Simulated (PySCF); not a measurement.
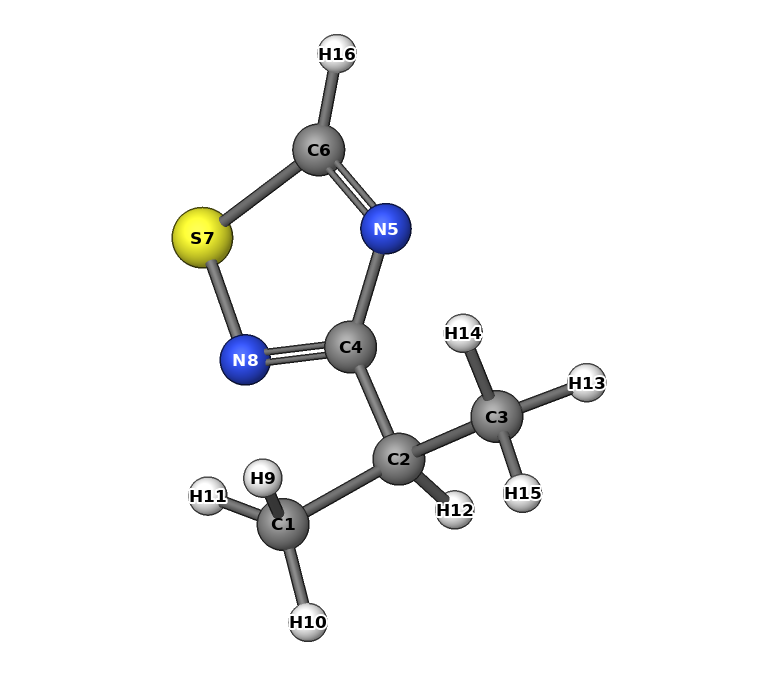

The questions are on isotropic NMR shieldings of the N atoms. Geometry: a frame of a GFN2-xTB molecular-dynamics simulation, not a minimum. Method: GIAO PBE0/pcSseg-1 NMR shielding, non-relativistic, gas phase (PySCF 2.14.0).

List the isotropic NMR shieldings of the N atoms.

```
atom  σ (ppm)
  N5    −86.2
  N8    −31.4
```

Cost: the PBE0/pcSseg-1 NMR shielding run behind this (16 atoms in its input) took 68 s on one thread (processor not recorded).
